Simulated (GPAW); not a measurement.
# Screening of a field by YCl3 monolayer

Wanted: the out-of-plane polarisability of YCl3 monolayer.

Calculated with GPAW 26.7.0; GPAW, PAW setups; layer in a repeated cell with vacuum, relaxation of atoms and in-plane cell, in the first sound run; inputs show where later runs differ.

## (1) The starting structure

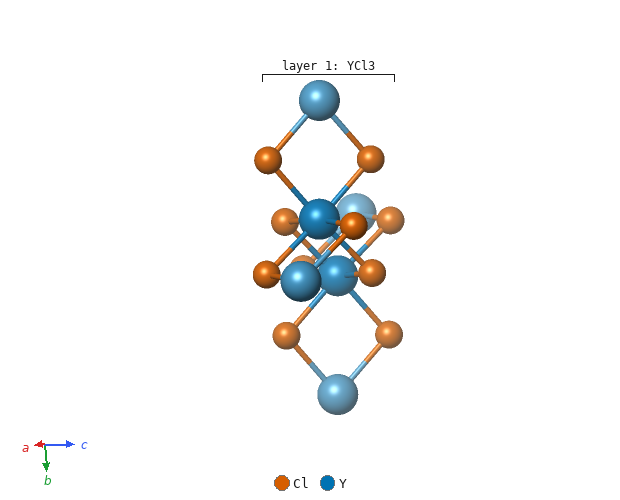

Start, viewed from the side, with the c axis across the page; chlorine orange, yttrium blue. Some periodic images of atoms are drawn too.

The cell holds 8 atoms: 6 Cl and 2 Y. Cell: a = 7.168 Å, b = 7.168 Å, c = 17.268 Å, α = 90.0°, β = 90.0°, γ = 120.0°. Vacuum lies along c.

As a file:

```cif
data_structure
_symmetry_space_group_name_H-M 'P 1'
_symmetry_Int_Tables_number 1
_cell_length_a 7.1675
_cell_length_b 7.1675
_cell_length_c 17.2684
_cell_angle_alpha 90.000
_cell_angle_beta 90.000
_cell_angle_gamma 120.000
_cell_volume 768.28
loop_
_atom_site_label
_atom_site_type_symbol
_atom_site_fract_x
_atom_site_fract_y
_atom_site_fract_z
_atom_site_occupancy
Cl1 Cl 0.64000 0.00000 0.40536 1
Cl2 Cl 0.00000 0.64000 0.40536 1
Cl3 Cl 0.36000 0.36000 0.40536 1
Y4 Y 0.33333 0.66667 0.50000 1
Y5 Y 0.66667 0.33333 0.50000 1
Cl6 Cl 0.36000 0.00000 0.59463 1
Cl7 Cl 0.00000 0.36000 0.59463 1
Cl8 Cl 0.64000 0.64000 0.59463 1
```

## (2) Relaxation

Forces are removed first; all later runs use this geometry.

Input file run.py:

```python
import json
import numpy as np
from ase import Atoms
from ase.filters import FrechetCellFilter
from ase.optimize import BFGS
from gpaw import GPAW, PW

slab = Atoms(
    ['Cl', 'Cl', 'Cl', 'Y', 'Y', 'Cl', 'Cl', 'Cl'],
    positions=[
        [4.58720, 0.00000, 7.00000],
        [-2.29360, 3.97263, 7.00000],
        [1.29015, 2.23461, 7.00000],
        [-0.00000, 4.13816, 8.63419],
        [3.58375, 2.06908, 8.63419],
        [2.58030, 0.00000, 10.26838],
        [-1.29015, 2.23461, 10.26838],
        [2.29360, 3.97263, 10.26838]],
    cell=[[7.1675, 0.0, 0.0], [-3.58375, 6.20724, 0.0], [0.0, 0.0, 17.2684]],
    pbc=[True, True, True])

slab.calc = GPAW(mode=PW(600), xc='PBE', kpts={'size': (6, 6, 1), 'gamma': True},
                 occupations={'name': 'fermi-dirac', 'width': 0.05}, nbands='160%',
                 convergence={'density': 1e-05}, maxiter=200,
                 symmetry={'tolerance': 1e-3}, txt='slab.txt')
result = {}
# The in-plane cell is free; stress needs a cell that repeats along all three vectors
path = []
opt = BFGS(FrechetCellFilter(slab, mask=[1, 1, 0, 0, 0, 1]), maxstep=0.2)
opt.attach(lambda: path.append((slab.get_potential_energy(), slab.positions.tolist(), slab.get_forces().tolist())))
result['relaxed'] = bool(opt.run(fmax=0.02, steps=45))
result['path'] = path
result['cell'] = slab.cell.tolist()
print('in-plane lattice', slab.cell.cellpar().round(4)[[0, 1, 5]])
energy = slab.get_potential_energy()
fermi = slab.calc.get_fermi_level()
v = slab.calc.get_electrostatic_potential().mean((0, 1)) - fermi
n = slab.calc.get_pseudo_density().mean((0, 1))
L = slab.cell[2, 2]
z = np.arange(len(v)) * L / len(v)
low, high = slab.positions[:, 2].min(), slab.positions[:, 2].max()
below, above = np.interp([low - 4.8, high + 4.8], z, v)
slopes = [np.interp(x, z, np.gradient(v, z)) for x in (low - 4.8, high + 4.8)]
eps = np.array([[slab.calc.get_eigenvalues(k, s) for k in range(len(slab.calc.get_ibz_k_points()))]
                for s in range(slab.calc.get_number_of_spins())]) - fermi
top, bottom = eps[eps < 0].max(), eps[eps > 0].min()
dipole = slab.get_dipole_moment()[2]
print(f'energy {energy:.4f} eV, Fermi level {fermi:.4f} eV, dipole {dipole:.5f} e A')
print(f'potential 4.8 A off the faces, from the Fermi level: lower {below:.4f} eV, upper {above:.4f} eV')
print(f'slope of the potential there: lower {slopes[0]:.5f}, upper {slopes[1]:.5f} eV/A')
print(f'nearest levels on the mesh: {top:.4f} and {bottom:.4f} eV')
print('magnetic moment', round(slab.get_magnetic_moment(), 3))
result.update(energy=energy, fermi=fermi, dipole=dipole, below=below, above=above, slopes=slopes, edges=[top, bottom],
              z=z.tolist(), v=v.tolist(), n=n.tolist(), positions=slab.positions.tolist(),
              forces=slab.get_forces(apply_constraint=False).tolist(), moments=slab.get_magnetic_moments().tolist())
json.dump(result, open('result.json', 'w'))
```

On the command line:

```sh
> OMP_NUM_THREADS=1 OPENBLAS_NUM_THREADS=1 python run.py
```

The program printed:

```text
Step          Energy          fmax
BFGS:    0      -37.847959        1.289369
BFGS:    1      -38.018083        1.187819
BFGS:    2      -38.800821        0.298442
BFGS:    3      -38.829827        0.132243
BFGS:    4      -38.831497        0.084299
BFGS:    5      -38.831770        0.075281
BFGS:    6      -38.833321        0.060238
BFGS:    7      -38.835006        0.070021
BFGS:    8      -38.836531        0.050205
BFGS:    9      -38.837121        0.017228
in-plane lattice [  6.9582   6.9582 120.    ]
energy -38.8371 eV, Fermi level -2.7657 eV, dipole -0.00053 e A
potential 4.8 A off the faces, from the Fermi level: lower 5.5098 eV, upper 5.5105 eV
slope of the potential there: lower -0.00017, upper -0.00013 eV/A
nearest levels on the mesh: -2.8782 and 2.2589 eV
magnetic moment 0.0
```

It took 29 min on 1 thread of Arm Neoverse V1, shared host; peak memory 0.95 GiB.

Numbers from this step:

- dipole along the normal: -5.35e-4 e·Å
- levels nearest the Fermi level on the mesh: -2.878, 2.259 eV from the Fermi level

Electrostatic potential energy of an electron (without an applied field's), less the Fermi level, planar mean against z:

```tsv
z (Å)	electrostatic potential energy of an electron (without an applied field's), less the Fermi level, planar mean (eV)
0	5.51
1	5.51
2	5.51
3	5.51
4	5.51
5	5.49
6	4.80
7	-8.70
8	-2.51
9	-5.11
10	-9.44
11	3.74
12	5.45
13	5.51
14	5.51
15	5.51
16	5.51
17	5.51
```

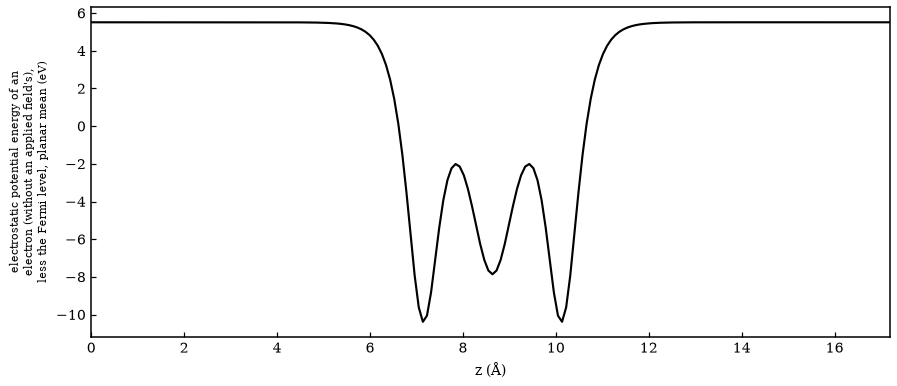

Electrostatic potential energy of an electron (without an applied field's), less the Fermi level, planar mean against z.

The pseudo valence density, planar mean oscillates, so the rows of the table below give means over windows of 1 Å about each position, cut where the curve ends. Its maxima inside the range that stand out by 2 % of the span (Å: e/Å³): 6.9: 0.339, 7.4: 0.365, 8.6: 0.447, 9.9: 0.365, 10.4: 0.339. Its minima: 7.0: 0.326, 7.9: 0.263, 9.3: 0.263, 10.2: 0.326.

The pseudo valence density, planar mean by z; means over each step:

```tsv
z (Å)	pseudo valence density, planar mean (e/Å³)
3	2.9e-6
4	8.4e-5
5	0.00247
6	0.0682
7	0.319
8	0.316
9	0.342
10	0.335
11	0.136
12	0.00619
13	2.0e-4
14	7.2e-6
```

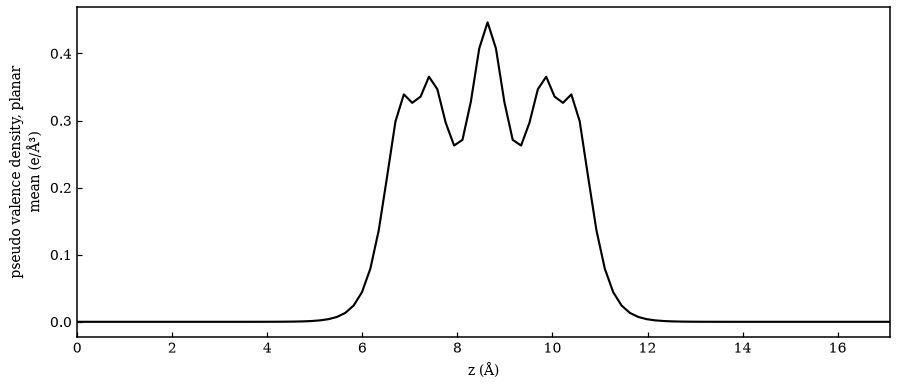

Pseudo valence density, planar mean, plotted against z.

The relaxation lowered the energy of the cell by 0.989 eV (energies extrapolated to zero smearing; the optimiser's log prints free energies). The largest force left on a free atom is 0.017 eV/Å.

## (3) The slab's potential

With the geometry fixed, the planar mean of the potential gives the vacuum level on each side.

This step: GPAW, PAW setups; slab in vacuum (GPAW 26.7.0).

The cell differs from the one that the last finished run ended in (c 17.268 → 16.994 Å).

Input file run.py:

```python
import json
import numpy as np
from ase import Atoms
from gpaw import GPAW, PW

slab = Atoms(
    ['Cl', 'Cl', 'Cl', 'Y', 'Y', 'Cl', 'Cl', 'Cl'],
    positions=[
        [4.34880, 0.00000, 7.00000],
        [-2.17440, 3.76617, 7.00000],
        [1.30472, 2.25985, 7.00000],
        [-0.00000, 4.01735, 8.49705],
        [3.47912, 2.00867, 8.49705],
        [2.60944, -0.00000, 9.99410],
        [-1.30472, 2.25985, 9.99410],
        [2.17440, 3.76617, 9.99410]],
    cell=[[6.95825, 0.0, 0.0], [-3.47912, 6.02602, 0.0], [0.0, 0.0, 16.9941]],
    pbc=[True, True, False])

slab.calc = GPAW(mode=PW(400), xc='PBE', kpts={'size': (6, 6, 1), 'gamma': True},
                 occupations={'name': 'fermi-dirac', 'width': 0.05}, nbands='160%',
                 convergence={'density': 1e-05}, maxiter=200,
                 poissonsolver={'dipolelayer': 'xy'},
                 symmetry={'tolerance': 1e-3}, txt='slab.txt')
result = {}
energy = slab.get_potential_energy()
fermi = slab.calc.get_fermi_level()
v = slab.calc.get_electrostatic_potential().mean((0, 1)) - fermi
n = slab.calc.get_pseudo_density().mean((0, 1))
L = slab.cell[2, 2]
z = np.arange(len(v)) * L / len(v)
low, high = slab.positions[:, 2].min(), slab.positions[:, 2].max()
below, above = np.interp([low - 4.8, high + 4.8], z, v)
slopes = [np.interp(x, z, np.gradient(v, z)) for x in (low - 4.8, high + 4.8)]
eps = np.array([[slab.calc.get_eigenvalues(k, s) for k in range(len(slab.calc.get_ibz_k_points()))]
                for s in range(slab.calc.get_number_of_spins())]) - fermi
top, bottom = eps[eps < 0].max(), eps[eps > 0].min()
dipole = slab.get_dipole_moment()[2]
print(f'energy {energy:.4f} eV, Fermi level {fermi:.4f} eV, dipole {dipole:.5f} e A')
print(f'potential 4.8 A off the faces, from the Fermi level: lower {below:.4f} eV, upper {above:.4f} eV')
print(f'slope of the potential there: lower {slopes[0]:.5f}, upper {slopes[1]:.5f} eV/A')
print(f'nearest levels on the mesh: {top:.4f} and {bottom:.4f} eV')
print('magnetic moment', round(slab.get_magnetic_moment(), 3))
result.update(energy=energy, fermi=fermi, dipole=dipole, below=below, above=above, slopes=slopes, edges=[top, bottom],
              z=z.tolist(), v=v.tolist(), n=n.tolist(), positions=slab.positions.tolist(),
              forces=slab.get_forces(apply_constraint=False).tolist(), moments=slab.get_magnetic_moments().tolist())
json.dump(result, open('result.json', 'w'))
```

The program printed:

```text
energy -38.6235 eV, Fermi level -2.9995 eV, dipole 0.00006 e A
potential 4.8 A off the faces, from the Fermi level: lower 5.7884 eV, upper 5.7884 eV
slope of the potential there: lower -0.00005, upper 0.00005 eV/A
nearest levels on the mesh: -2.6013 and 2.5362 eV
magnetic moment 0.0
```

The job ended after 1.8 min (1 thread; peak memory 0.41 GiB).

Numbers from this step:

```
dipole along the normal                    : 6.35e-5 e·Å
levels nearest the Fermi level on the mesh : -2.601, 2.536 eV from the Fermi level
upper work function                        : 5.788 eV
lower work function                        : 5.788 eV
upper ionisation energy                    : 8.390 eV
```

The electrostatic potential energy of an electron (without an applied field's), less the Fermi level, planar mean by z:

```tsv
z (Å)	electrostatic potential energy of an electron (without an applied field's), less the Fermi level, planar mean (eV)
0	5.79
1	5.79
2	5.79
3	5.79
4	5.79
5	5.75
6	4.64
7	-10.0
8	-3.38
9	-3.32
10	-9.99
11	4.67
12	5.75
13	5.79
14	5.79
15	5.79
16	5.79
```

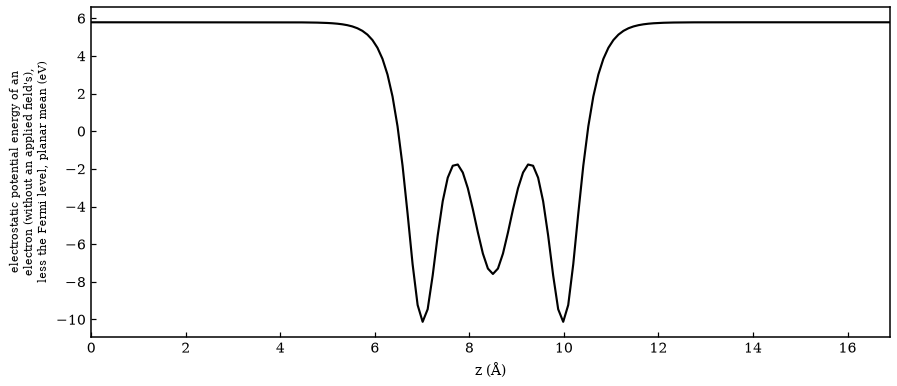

Electrostatic potential energy of an electron (without an applied field's), less the Fermi level, planar mean, plotted against z.

The pseudo valence density, planar mean oscillates, so the rows of the table below give means over windows of 2 Å about each position, cut where the curve ends. Its maxima inside the range that stand out by 2 % of the span (Å: e/Å³): 6.8: 0.338, 7.2: 0.361, 8.5: 0.446, 9.8: 0.361, 10.2: 0.338. Its minima: 7.0: 0.325, 7.9: 0.260, 9.1: 0.260, 10.0: 0.325.

Pseudo valence density, planar mean against z; means over each step:

```tsv
z (Å)	pseudo valence density, planar mean (e/Å³)
2	4.8e-7
4	3.9e-4
6	0.132
8	0.342
10	0.278
12	0.0113
14	1.3e-5
```

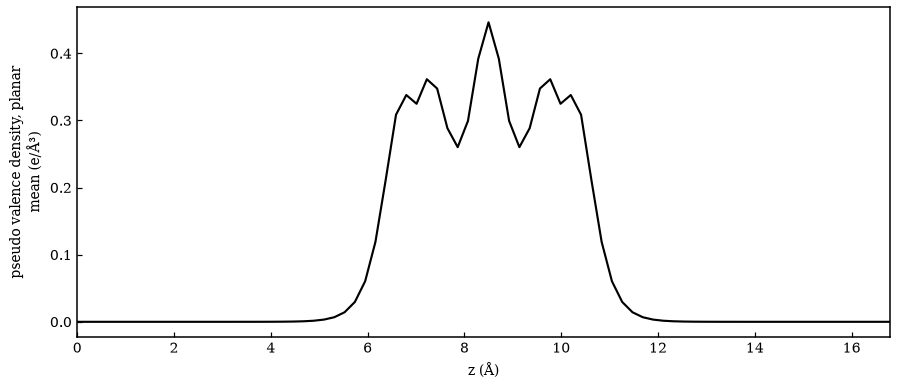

Pseudo valence density, planar mean, plotted against z.

The layer is gapped, so the Fermi level lies somewhere inside the gap, set by smearing and numerics, and these work functions are no property of the material; the band edges below the vacuum level are. The potential is flat to 4.6e-5 eV/Å where it is read, so the vacuum is wide enough.

## (4) Field on

A uniform field along the normal polarises the slab; the atoms stay fixed, so this is the electronic response alone.

run.py: that of step 3 with these lines changed.

```diff
@@ -4,2 +4,3 @@
 from gpaw import GPAW, PW
+from gpaw.external import ConstantElectricField
 
@@ -23,2 +24,3 @@
                  poissonsolver={'dipolelayer': 'xy'},
+                 external=ConstantElectricField(-0.2, [0, 0, 1]),
                  symmetry={'tolerance': 1e-3}, txt='slab.txt')
```

The program printed:

```text
energy -38.6411 eV, Fermi level -3.2057 eV, dipole -0.17635 e A
potential 4.8 A off the faces, from the Fermi level: lower 5.6146 eV, upper 6.3757 eV
slope of the potential there: lower -0.00004, upper 0.00006 eV/A
nearest levels on the mesh: -2.3818 and 2.7412 eV
magnetic moment 0.0
```

The job ended after 5 min (1 thread; peak memory 0.62 GiB).

This step gave:

```
dipole along the normal                                         : -0.1764 e·Å
levels nearest the Fermi level on the mesh                      : -2.382, 2.741 eV from the Fermi level
potential below the slab, the applied field's own ramp left out : 5.615 eV from the Fermi level
potential above the slab, the applied field's own ramp left out : 6.376 eV from the Fermi level
```

Electrostatic potential energy of an electron (without an applied field's), less the Fermi level, planar mean against z:

```tsv
z (Å)	electrostatic potential energy of an electron (without an applied field's), less the Fermi level, planar mean (eV)
0	6.00
1	5.61
2	5.61
3	5.61
4	5.61
5	5.58
6	4.50
7	-10.1
8	-3.25
9	-3.05
10	-9.56
11	5.22
12	6.34
13	6.37
14	6.38
15	6.38
16	6.38
```

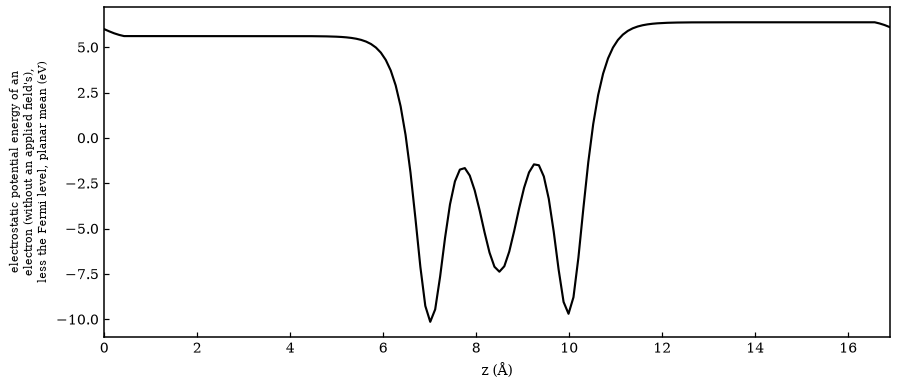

Electrostatic potential energy of an electron (without an applied field's), less the Fermi level, planar mean, plotted against z.

Force by atom:

```tsv
atom	x (eV/Å)	y (eV/Å)	z (eV/Å)	size
Cl1	-0.007	0.000	0.042	0.043
Cl2	0.003	-0.006	0.042	0.043
Cl3	0.003	0.006	0.042	0.043
Y4	0.000	0.000	-0.191	0.191
Y5	0.000	0.000	-0.191	0.191
Cl6	-0.031	0.000	0.084	0.090
Cl7	0.015	-0.027	0.084	0.090
Cl8	0.015	0.027	0.084	0.090
```

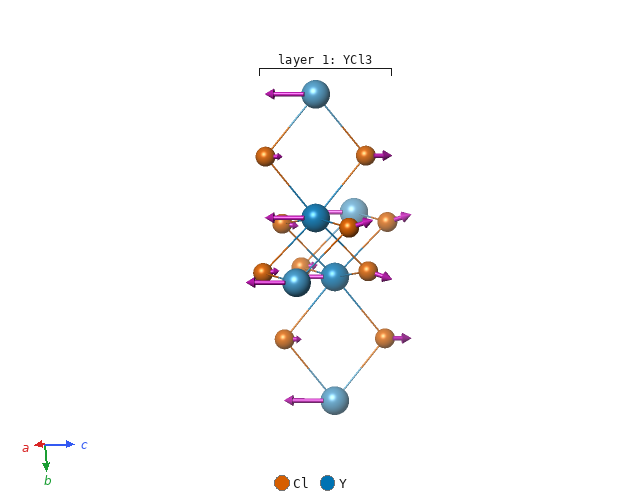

Force as arrows, the longest 0.191 eV/Å. Some periodic images of atoms are drawn too.

The dipole is now -0.176 e Å, against 6.4e-5 in the run without a field.

## (5) In a field

run.py: that of step 4 with these lines changed.

```diff
@@ -24,3 +24,3 @@
                  poissonsolver={'dipolelayer': 'xy'},
-                 external=ConstantElectricField(-0.2, [0, 0, 1]),
+                 external=ConstantElectricField(-0.1, [0, 0, 1]),
                  symmetry={'tolerance': 1e-3}, txt='slab.txt')
```

The program printed:

```text
energy -38.6279 eV, Fermi level -3.2609 eV, dipole -0.08816 e A
potential 4.8 A off the faces, from the Fermi level: lower 5.8598 eV, upper 6.2403 eV
slope of the potential there: lower -0.00004, upper 0.00005 eV/A
nearest levels on the mesh: -2.3365 and 2.7973 eV
magnetic moment 0.0
```

Wall time 5 min (1 thread); peak memory 0.62 GiB.

This step gave:

```yaml
dipole_along_the_normal: -0.08816 e·Å
levels_nearest_the_fermi_level_on_the_mesh: -2.337, 2.797 eV from the Fermi level
potential_below_the_slab_the_applied_field_s_own_ramp_left_out: 5.860 eV from the Fermi level
potential_above_the_slab_the_applied_field_s_own_ramp_left_out: 6.240 eV from the Fermi level
```

The electrostatic potential energy of an electron (without an applied field's), less the Fermi level, planar mean by z:

```tsv
z (Å)	electrostatic potential energy of an electron (without an applied field's), less the Fermi level, planar mean (eV)
0	6.05
1	5.86
2	5.86
3	5.86
4	5.86
5	5.82
6	4.73
7	-9.89
8	-3.16
9	-3.03
10	-9.62
11	5.10
12	6.20
13	6.24
14	6.24
15	6.24
16	6.24
```

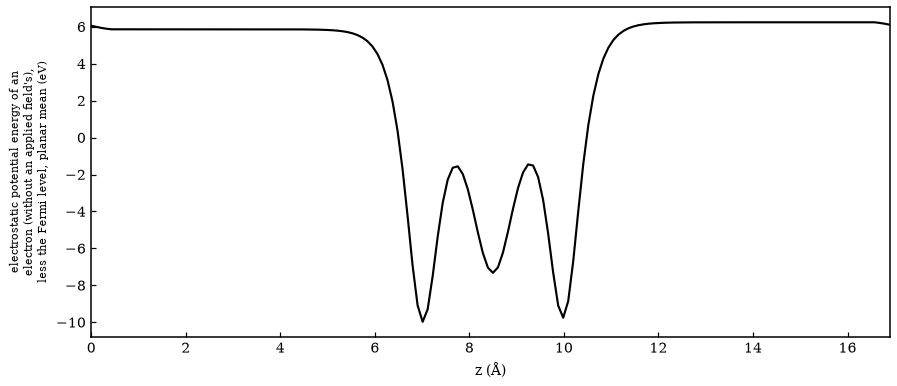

Electrostatic potential energy of an electron (without an applied field's), less the Fermi level, planar mean, plotted against z.

Force by atom:

```tsv
atom	x (eV/Å)	y (eV/Å)	z (eV/Å)	size
Cl1	0.0027	0.0000	0.0103	0.0107
Cl2	-0.0014	0.0024	0.0103	0.0107
Cl3	-0.0013	-0.0024	0.0103	0.0107
Y4	0.0000	0.0000	-0.0955	0.0955
Y5	0.0000	0.0000	-0.0955	0.0955
Cl6	-0.0210	0.0000	0.0526	0.0567
Cl7	0.0104	-0.0182	0.0526	0.0566
Cl8	0.0105	0.0182	0.0526	0.0567
```

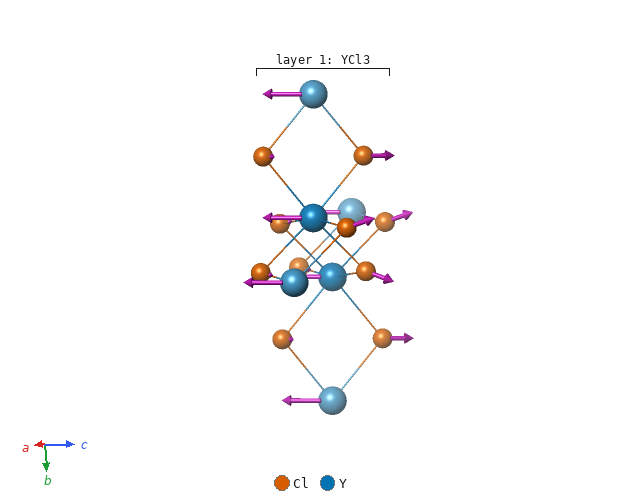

Force as arrows, the longest 0.0955 eV/Å. Some periodic images of atoms are drawn too.

The dipole is now -0.0882 e Å, against 6.4e-5 in the run without a field.

## (6) In a field

run.py: that of step 5 with these lines changed.

```diff
@@ -24,3 +24,3 @@
                  poissonsolver={'dipolelayer': 'xy'},
-                 external=ConstantElectricField(-0.1, [0, 0, 1]),
+                 external=ConstantElectricField(-0.05, [0, 0, 1]),
                  symmetry={'tolerance': 1e-3}, txt='slab.txt')
```

The program printed:

```text
energy -38.6246 eV, Fermi level -3.2811 eV, dipole -0.04407 e A
potential 4.8 A off the faces, from the Fermi level: lower 5.9750 eV, upper 6.1653 eV
slope of the potential there: lower -0.00004, upper 0.00005 eV/A
nearest levels on the mesh: -2.3188 and 2.8177 eV
magnetic moment 0.0
```

Elapsed: 5 min, on 1 thread; peak memory 0.62 GiB.

(Continued in part 2 of 2.)

[Logs are printed without paths, hosts, clocks, repeated set-up lines and the standing remarks that a program may print on its own settings, such as how far it seeks lower states.]

[Hosts, paths, dates, database ids (printed as entryN), source tags and the programs' standing remarks are cut or masked in the printed files.]
